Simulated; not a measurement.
Molecular dynamics, with input and output: ZrNH₅OF₂ (part 1 of 3)

- system: ZrNH₅OF₂
- method: RKS PBE-D4/def2-SVP

It belongs to a series of runs on one base structure; here: dynamics from the highest image of the converged band. Figures and captions count atoms from 1; the log counts them from 0 in places.

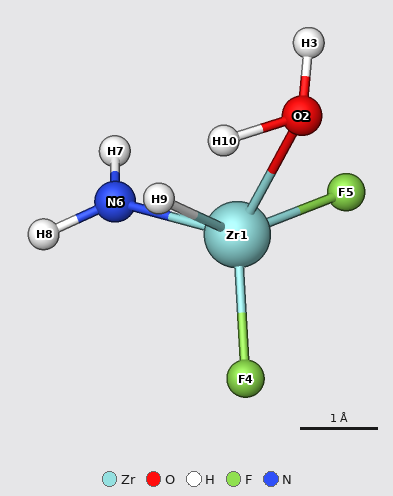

Figure 1. The starting structure (ball-and-stick view, seen at a tilt; atoms are numbered from 1 in the order of the input). Sticks mark near contacts.

Results in brief:

- outcome: finished
- mean temperature over the second half: 205 K
- trajectory: 200 steps, 100 fs
- ensemble: nve
- temperature in the input: 300.0 K
- time step: 0.5 fs
- potential energy (last step): −10322.6106 eV
- mean-field energy (last step): −10322.4331 eV
- largest force (length of the vector) (last step): 1.811 eV/Å
- hardware: 2 threads of Arm Neoverse V1, 24 GiB of memory available, shared host
- wall time: 8.8 min (CPU time 17 min)
- peak memory: 0.14 GiB

Remarks:

So short a trajectory is not equilibrated.

Input file:
```yaml
crystal:
  periodic: [false, false, false]
  atoms:
    - { symbol: Zr, position_ang: [0.095713, -0.320909, -0.0084] }
    - { symbol: O, position_ang: [0.179307, -0.201657, 2.19814] }
    - { symbol: H, position_ang: [-0.582488, -0.290757, 2.80183] }
    - { symbol: F, position_ang: [1.594208, 0.123847, -1.123724] }
    - { symbol: F, position_ang: [-1.120022, 1.166535, 0.170417] }
    - { symbol: "N", position_ang: [-1.137258, -1.647963, -0.901271] }
    - { symbol: H, position_ang: [-2.163701, -1.62091, -0.880455] }
    - { symbol: H, position_ang: [-0.842425, -2.44648, -1.476828] }
    - { symbol: H, position_ang: [1.096972, -1.801109, 1.017137] }
    - { symbol: H, position_ang: [0.684497, -1.191498, 1.878955] }
basis:
  gaussian: { orbitals: def2-SVP }
hamiltonian:
  xc: pbe
  dispersion: d4
md:
  timestep: 0.5
  n_steps: 200
  ensemble: nve
  temperature: 300.0
  initial_velocities: maxwell_boltzmann
  seed: 9385
```

Run as:
```bash
dft run input.yaml --threads 2 --pin off --max-ram 3072MiB --backend cpu --events-out ev --progress --plain --runs-dir out
```

Log:
```
Engine: dft, aarch64-unknown-linux-gnu
Functional definition: PBE
  parameter kappa = 0.804
  parameter beta = 0.06672455060314922
  exchange = pbe_x(kappa = kappa, mu = beta*pi^2/3)
  correlation = pbe_c(beta = beta)
1179 factors; their error is unknown
mean field evaluation 1: about -10306.6145 eV, gradient 9.3e1 eV
mean field evaluation 2: about -10180.4076 eV, gradient 2.5e2 eV
mean field evaluation 4: about -10321.6298 eV, gradient 2.2e1 eV
mean field evaluation 8: about -10322.5739 eV, gradient 2.9e-1 eV
mean field evaluation 16: about -10322.5273 eV, gradient 1.6e-3 eV
mean field -10322.52729541 eV, -379.3458812459 hartree, gradient 2.8e-5 eV, S^2 0.000000; 0 other end points of the search recorded, 0 dependent functions left out
the calculation of the forces begins
reference -10322.52738111 eV, -379.3458843954 hartree; 25, 25 occupied and 87, 87 virtual orbitals, 1179 factors
md step     0: t =     0.00 fs  T =   300.0 K  F+E_penalty+E_count = -10322.70811273 eV  E_kin = 0.310224 eV  conserved = -10322.39788873 eV  (29 SCF iters)
these checks for a lower state are left out or cut short: starts, cluster_reference, orbital_swaps, neighbouring_geometries, increment
1179 factors; their error is unknown
mean field -10322.51768454 eV, -379.3455280530 hartree, gradient 1.9e-5 eV, S^2 0.000000; 0 other end points of the search recorded, 0 dependent functions left out
the calculation of the forces begins
reference -10322.51777024 eV, -379.3455312026 hartree; 25, 25 occupied and 87, 87 virtual orbitals, 1179 factors
md step     1: t =     0.50 fs  T =   290.8 K  F+E_penalty+E_count = -10322.69832570 eV  E_kin = 0.300662 eV  conserved = -10322.39766355 eV  (31 SCF iters, 3 dispersion substeps)
[... from here on the SCF iterations and repeated set-up lines of each step are left out, up to the last step ...]
md step     2: t =     1.00 fs  T =   266.4 K  F+E_penalty+E_count = -10322.67249314 eV  E_kin = 0.275440 eV  conserved = -10322.39705296 eV  (32 SCF iters, 3 dispersion substeps)
md step     3: t =     1.50 fs  T =   235.8 K  F+E_penalty+E_count = -10322.64019238 eV  E_kin = 0.243871 eV  conserved = -10322.39632093 eV  (32 SCF iters, 3 dispersion substeps)
md step     4: t =     2.00 fs  T =   210.0 K  F+E_penalty+E_count = -10322.61288416 eV  E_kin = 0.217108 eV  conserved = -10322.39577618 eV  (31 SCF iters, 3 dispersion substeps)
md step     5: t =     2.50 fs  T =   196.8 K  F+E_penalty+E_count = -10322.59911274 eV  E_kin = 0.203478 eV  conserved = -10322.39563469 eV  (31 SCF iters, 3 dispersion substeps)
md step     6: t =     3.00 fs  T =   198.5 K  F+E_penalty+E_count = -10322.60115684 eV  E_kin = 0.205241 eV  conserved = -10322.39591591 eV  (31 SCF iters, 3 dispersion substeps)
md step     7: t =     3.50 fs  T =   211.0 K  F+E_penalty+E_count = -10322.61467319 eV  E_kin = 0.218217 eV  conserved = -10322.39645631 eV  (32 SCF iters, 3 dispersion substeps)
md step     8: t =     4.00 fs  T =   226.4 K  F+E_penalty+E_count = -10322.63116329 eV  E_kin = 0.234143 eV  conserved = -10322.39702024 eV  (31 SCF iters, 3 dispersion substeps)
md step     9: t =     4.50 fs  T =   236.2 K  F+E_penalty+E_count = -10322.64165701 eV  E_kin = 0.244253 eV  conserved = -10322.39740386 eV  (32 SCF iters, 3 dispersion substeps)
md step    10: t =     5.00 fs  T =   234.5 K  F+E_penalty+E_count = -10322.64000933 eV  E_kin = 0.242534 eV  conserved = -10322.39747542 eV  (32 SCF iters, 3 dispersion substeps)
md step    11: t =     5.50 fs  T =   220.4 K  F+E_penalty+E_count = -10322.62506422 eV  E_kin = 0.227878 eV  conserved = -10322.39718658 eV  (33 SCF iters, 3 dispersion substeps)
md step    12: t =     6.00 fs  T =   198.0 K  F+E_penalty+E_count = -10322.60138395 eV  E_kin = 0.204778 eV  conserved = -10322.39660625 eV  (33 SCF iters, 3 dispersion substeps)
md step    13: t =     6.50 fs  T =   176.1 K  F+E_penalty+E_count = -10322.57803831 eV  E_kin = 0.182083 eV  conserved = -10322.39595504 eV  (32 SCF iters, 3 dispersion substeps)
md step    14: t =     7.00 fs  T =   163.9 K  F+E_penalty+E_count = -10322.56507825 eV  E_kin = 0.169524 eV  conserved = -10322.39555440 eV  (33 SCF iters, 3 dispersion substeps)
md step    15: t =     7.50 fs  T =   167.3 K  F+E_penalty+E_count = -10322.56861567 eV  E_kin = 0.172964 eV  conserved = -10322.39565205 eV  (33 SCF iters, 3 dispersion substeps)
md step    16: t =     8.00 fs  T =   184.6 K  F+E_penalty+E_count = -10322.58713822 eV  E_kin = 0.190900 eV  conserved = -10322.39623817 eV  (33 SCF iters, 3 dispersion substeps)
md step    17: t =     8.50 fs  T =   207.6 K  F+E_penalty+E_count = -10322.61170412 eV  E_kin = 0.214673 eV  conserved = -10322.39703129 eV  (33 SCF iters, 3 dispersion substeps)
md step    18: t =     9.00 fs  T =   224.9 K  F+E_penalty+E_count = -10322.63019823 eV  E_kin = 0.232543 eV  conserved = -10322.39765532 eV  (31 SCF iters, 3 dispersion substeps)
md step    19: t =     9.50 fs  T =   227.5 K  F+E_penalty+E_count = -10322.63307623 eV  E_kin = 0.235233 eV  conserved = -10322.39784346 eV  (33 SCF iters, 3 dispersion substeps)
md step    20: t =    10.00 fs  T =   212.8 K  F+E_penalty+E_count = -10322.61753404 eV  E_kin = 0.220002 eV  conserved = -10322.39753246 eV  (32 SCF iters, 3 dispersion substeps)
md step    21: t =    10.50 fs  T =   185.4 K  F+E_penalty+E_count = -10322.58854112 eV  E_kin = 0.191684 eV  conserved = -10322.39685708 eV  (33 SCF iters, 3 dispersion substeps)
md step    22: t =    11.00 fs  T =   155.3 K  F+E_penalty+E_count = -10322.55672034 eV  E_kin = 0.160622 eV  conserved = -10322.39609869 eV  (33 SCF iters, 3 dispersion substeps)
md step    23: t =    11.50 fs  T =   133.8 K  F+E_penalty+E_count = -10322.53392698 eV  E_kin = 0.138342 eV  conserved = -10322.39558463 eV  (33 SCF iters, 3 dispersion substeps)
md step    24: t =    12.00 fs  T =   128.3 K  F+E_penalty+E_count = -10322.52817844 eV  E_kin = 0.132641 eV  conserved = -10322.39553786 eV  (32 SCF iters, 3 dispersion substeps)
md step    25: t =    12.50 fs  T =   139.5 K  F+E_penalty+E_count = -10322.54023874 eV  E_kin = 0.144280 eV  conserved = -10322.39595891 eV  (33 SCF iters, 3 dispersion substeps)
md step    26: t =    13.00 fs  T =   161.5 K  F+E_penalty+E_count = -10322.56359763 eV  E_kin = 0.166958 eV  conserved = -10322.39663930 eV  (33 SCF iters, 3 dispersion substeps)
md step    27: t =    13.50 fs  T =   184.1 K  F+E_penalty+E_count = -10322.58765301 eV  E_kin = 0.190363 eV  conserved = -10322.39729017 eV  (33 SCF iters, 3 dispersion substeps)
md step    28: t =    14.00 fs  T =   197.8 K  F+E_penalty+E_count = -10322.60220949 eV  E_kin = 0.204536 eV  conserved = -10322.39767313 eV  (33 SCF iters, 3 dispersion substeps)
md step    29: t =    14.50 fs  T =   196.9 K  F+E_penalty+E_count = -10322.60127087 eV  E_kin = 0.203604 eV  conserved = -10322.39766663 eV  (33 SCF iters, 3 dispersion substeps)
md step    30: t =    15.00 fs  T =   181.5 K  F+E_penalty+E_count = -10322.58499955 eV  E_kin = 0.187715 eV  conserved = -10322.39728449 eV  (33 SCF iters, 3 dispersion substeps)
md step    31: t =    15.50 fs  T =   157.4 K  F+E_penalty+E_count = -10322.55947825 eV  E_kin = 0.162804 eV  conserved = -10322.39667456 eV  (33 SCF iters, 3 dispersion substeps)
md step    32: t =    16.00 fs  T =   133.7 K  F+E_penalty+E_count = -10322.53430652 eV  E_kin = 0.138216 eV  conserved = -10322.39609081 eV  (33 SCF iters, 3 dispersion substeps)
md step    33: t =    16.50 fs  T =   118.7 K  F+E_penalty+E_count = -10322.51858310 eV  E_kin = 0.122780 eV  conserved = -10322.39580305 eV  (33 SCF iters, 3 dispersion substeps)
md step    34: t =    17.00 fs  T =   116.8 K  F+E_penalty+E_count = -10322.51674727 eV  E_kin = 0.120792 eV  conserved = -10322.39595568 eV  (32 SCF iters, 3 dispersion substeps)
md step    35: t =    17.50 fs  T =   125.7 K  F+E_penalty+E_count = -10322.52642492 eV  E_kin = 0.129961 eV  conserved = -10322.39646372 eV  (32 SCF iters, 3 dispersion substeps)
md step    36: t =    18.00 fs  T =   138.0 K  F+E_penalty+E_count = -10322.53975879 eV  E_kin = 0.142705 eV  conserved = -10322.39705333 eV  (32 SCF iters, 3 dispersion substeps)
md step    37: t =    18.50 fs  T =   145.2 K  F+E_penalty+E_count = -10322.54759834 eV  E_kin = 0.150175 eV  conserved = -10322.39742347 eV  (31 SCF iters, 3 dispersion substeps)
md step    38: t =    19.00 fs  T =   141.9 K  F+E_penalty+E_count = -10322.54414668 eV  E_kin = 0.146747 eV  conserved = -10322.39739934 eV  (32 SCF iters, 3 dispersion substeps)
md step    39: t =    19.50 fs  T =   128.4 K  F+E_penalty+E_count = -10322.52972310 eV  E_kin = 0.132731 eV  conserved = -10322.39699178 eV  (32 SCF iters, 3 dispersion substeps)
md step    40: t =    20.00 fs  T =   110.5 K  F+E_penalty+E_count = -10322.51061762 eV  E_kin = 0.114232 eV  conserved = -10322.39638571 eV  (32 SCF iters, 3 dispersion substeps)
md step    41: t =    20.50 fs  T =    97.0 K  F+E_penalty+E_count = -10322.49618827 eV  E_kin = 0.100311 eV  conserved = -10322.39587726 eV  (31 SCF iters, 3 dispersion substeps)
md step    42: t =    21.00 fs  T =    95.3 K  F+E_penalty+E_count = -10322.49426678 eV  E_kin = 0.098525 eV  conserved = -10322.39574195 eV  (33 SCF iters, 3 dispersion substeps)
md step    43: t =    21.50 fs  T =   107.2 K  F+E_penalty+E_count = -10322.50696242 eV  E_kin = 0.110892 eV  conserved = -10322.39607000 eV  (33 SCF iters, 3 dispersion substeps)
md step    44: t =    22.00 fs  T =   128.2 K  F+E_penalty+E_count = -10322.52930717 eV  E_kin = 0.132609 eV  conserved = -10322.39669789 eV  (32 SCF iters, 3 dispersion substeps)
md step    45: t =    22.50 fs  T =   149.3 K  F+E_penalty+E_count = -10322.55171582 eV  E_kin = 0.154404 eV  conserved = -10322.39731214 eV  (32 SCF iters, 3 dispersion substeps)
md step    46: t =    23.00 fs  T =   161.6 K  F+E_penalty+E_count = -10322.56473994 eV  E_kin = 0.167102 eV  conserved = -10322.39763745 eV  (33 SCF iters, 3 dispersion substeps)
md step    47: t =    23.50 fs  T =   160.3 K  F+E_penalty+E_count = -10322.56333361 eV  E_kin = 0.165771 eV  conserved = -10322.39756218 eV  (32 SCF iters, 3 dispersion substeps)
md step    48: t =    24.00 fs  T =   146.5 K  F+E_penalty+E_count = -10322.54866559 eV  E_kin = 0.151513 eV  conserved = -10322.39715212 eV  (33 SCF iters, 3 dispersion substeps)
md step    49: t =    24.50 fs  T =   126.3 K  F+E_penalty+E_count = -10322.52717680 eV  E_kin = 0.130590 eV  conserved = -10322.39658674 eV  (32 SCF iters, 3 dispersion substeps)
md step    50: t =    25.00 fs  T =   108.0 K  F+E_penalty+E_count = -10322.50779604 eV  E_kin = 0.111718 eV  conserved = -10322.39607776 eV  (32 SCF iters, 3 dispersion substeps)
md step    51: t =    25.50 fs  T =    99.4 K  F+E_penalty+E_count = -10322.49857615 eV  E_kin = 0.102768 eV  conserved = -10322.39580772 eV  (33 SCF iters, 3 dispersion substeps)
md step    52: t =    26.00 fs  T =   104.3 K  F+E_penalty+E_count = -10322.50376538 eV  E_kin = 0.107878 eV  conserved = -10322.39588771 eV  (33 SCF iters, 3 dispersion substeps)
md step    53: t =    26.50 fs  T =   121.6 K  F+E_penalty+E_count = -10322.52205788 eV  E_kin = 0.125746 eV  conserved = -10322.39631169 eV  (33 SCF iters, 3 dispersion substeps)
md step    54: t =    27.00 fs  T =   144.9 K  F+E_penalty+E_count = -10322.54674503 eV  E_kin = 0.149817 eV  conserved = -10322.39692791 eV  (32 SCF iters, 3 dispersion substeps)
md step    55: t =    27.50 fs  T =   165.0 K  F+E_penalty+E_count = -10322.56812122 eV  E_kin = 0.170635 eV  conserved = -10322.39748629 eV  (32 SCF iters, 3 dispersion substeps)
md step    56: t =    28.00 fs  T =   173.7 K  F+E_penalty+E_count = -10322.57737598 eV  E_kin = 0.179622 eV  conserved = -10322.39775378 eV  (31 SCF iters, 3 dispersion substeps)
md step    57: t =    28.50 fs  T =   166.9 K  F+E_penalty+E_count = -10322.57024472 eV  E_kin = 0.172632 eV  conserved = -10322.39761243 eV  (31 SCF iters, 3 dispersion substeps)
md step    58: t =    29.00 fs  T =   146.8 K  F+E_penalty+E_count = -10322.54887079 eV  E_kin = 0.151769 eV  conserved = -10322.39710194 eV  (32 SCF iters, 3 dispersion substeps)
md step    59: t =    29.50 fs  T =   120.6 K  F+E_penalty+E_count = -10322.52117507 eV  E_kin = 0.124761 eV  conserved = -10322.39641361 eV  (32 SCF iters, 3 dispersion substeps)
md step    60: t =    30.00 fs  T =    98.6 K  F+E_penalty+E_count = -10322.49782596 eV  E_kin = 0.101990 eV  conserved = -10322.39583573 eV  (32 SCF iters, 3 dispersion substeps)
md step    61: t =    30.50 fs  T =    89.1 K  F+E_penalty+E_count = -10322.48776114 eV  E_kin = 0.092138 eV  conserved = -10322.39562352 eV  (32 SCF iters, 3 dispersion substeps)
md step    62: t =    31.00 fs  T =    95.2 K  F+E_penalty+E_count = -10322.49429608 eV  E_kin = 0.098450 eV  conserved = -10322.39584563 eV  (32 SCF iters, 3 dispersion substeps)
md step    63: t =    31.50 fs  T =   113.8 K  F+E_penalty+E_count = -10322.51406513 eV  E_kin = 0.117721 eV  conserved = -10322.39634426 eV  (33 SCF iters, 3 dispersion substeps)
md step    64: t =    32.00 fs  T =   137.8 K  F+E_penalty+E_count = -10322.53935306 eV  E_kin = 0.142492 eV  conserved = -10322.39686148 eV  (33 SCF iters, 3 dispersion substeps)
md step    65: t =    32.50 fs  T =   159.4 K  F+E_penalty+E_count = -10322.56199469 eV  E_kin = 0.164783 eV  conserved = -10322.39721184 eV  (33 SCF iters, 3 dispersion substeps)
md step    66: t =    33.00 fs  T =   173.1 K  F+E_penalty+E_count = -10322.57631510 eV  E_kin = 0.178965 eV  conserved = -10322.39735053 eV  (33 SCF iters, 3 dispersion substeps)
md step    67: t =    33.50 fs  T =   176.7 K  F+E_penalty+E_count = -10322.58002630 eV  E_kin = 0.182712 eV  conserved = -10322.39731406 eV  (33 SCF iters, 3 dispersion substeps)
md step    68: t =    34.00 fs  T =   170.9 K  F+E_penalty+E_count = -10322.57382796 eV  E_kin = 0.176696 eV  conserved = -10322.39713152 eV  (33 SCF iters, 3 dispersion substeps)
md step    69: t =    34.50 fs  T =   158.7 K  F+E_penalty+E_count = -10322.56094041 eV  E_kin = 0.164131 eV  conserved = -10322.39680989 eV  (33 SCF iters, 3 dispersion substeps)
md step    70: t =    35.00 fs  T =   145.4 K  F+E_penalty+E_count = -10322.54679996 eV  E_kin = 0.150398 eV  conserved = -10322.39640217 eV  (33 SCF iters, 3 dispersion substeps)
md step    71: t =    35.50 fs  T =   137.3 K  F+E_penalty+E_count = -10322.53802476 eV  E_kin = 0.141965 eV  conserved = -10322.39605985 eV  (33 SCF iters, 3 dispersion substeps)
md step    72: t =    36.00 fs  T =   139.3 K  F+E_penalty+E_count = -10322.54000827 eV  E_kin = 0.144031 eV  conserved = -10322.39597718 eV  (33 SCF iters, 3 dispersion substeps)
md step    73: t =    36.50 fs  T =   152.6 K  F+E_penalty+E_count = -10322.55401518 eV  E_kin = 0.157760 eV  conserved = -10322.39625514 eV  (32 SCF iters, 3 dispersion substeps)
md step    74: t =    37.00 fs  T =   173.1 K  F+E_penalty+E_count = -10322.57575498 eV  E_kin = 0.178950 eV  conserved = -10322.39680474 eV  (33 SCF iters, 3 dispersion substeps)
md step    75: t =    37.50 fs  T =   192.9 K  F+E_penalty+E_count = -10322.59682405 eV  E_kin = 0.199455 eV  conserved = -10322.39736954 eV  (33 SCF iters, 3 dispersion substeps)
md step    76: t =    38.00 fs  T =   204.0 K  F+E_penalty+E_count = -10322.60864188 eV  E_kin = 0.210984 eV  conserved = -10322.39765787 eV  (31 SCF iters, 3 dispersion substeps)
md step    77: t =    38.50 fs  T =   202.5 K  F+E_penalty+E_count = -10322.60686656 eV  E_kin = 0.209355 eV  conserved = -10322.39751165 eV  (33 SCF iters, 3 dispersion substeps)
md step    78: t =    39.00 fs  T =   190.2 K  F+E_penalty+E_count = -10322.59373700 eV  E_kin = 0.196721 eV  conserved = -10322.39701650 eV  (33 SCF iters, 3 dispersion substeps)
md step    79: t =    39.50 fs  T =   174.3 K  F+E_penalty+E_count = -10322.57674515 eV  E_kin = 0.180283 eV  conserved = -10322.39646200 eV  (32 SCF iters, 3 dispersion substeps)
md step    80: t =    40.00 fs  T =   162.6 K  F+E_penalty+E_count = -10322.56428348 eV  E_kin = 0.168134 eV  conserved = -10322.39614974 eV  (33 SCF iters, 3 dispersion substeps)
md step    81: t =    40.50 fs  T =   159.5 K  F+E_penalty+E_count = -10322.56112913 eV  E_kin = 0.164944 eV  conserved = -10322.39618478 eV  (33 SCF iters, 3 dispersion substeps)
md step    82: t =    41.00 fs  T =   164.7 K  F+E_penalty+E_count = -10322.56679494 eV  E_kin = 0.170354 eV  conserved = -10322.39644053 eV  (33 SCF iters, 3 dispersion substeps)
md step    83: t =    41.50 fs  T =   174.6 K  F+E_penalty+E_count = -10322.57729165 eV  E_kin = 0.180576 eV  conserved = -10322.39671591 eV  (33 SCF iters, 3 dispersion substeps)
md step    84: t =    42.00 fs  T =   184.9 K  F+E_penalty+E_count = -10322.58812264 eV  E_kin = 0.191227 eV  conserved = -10322.39689523 eV  (33 SCF iters, 3 dispersion substeps)
```
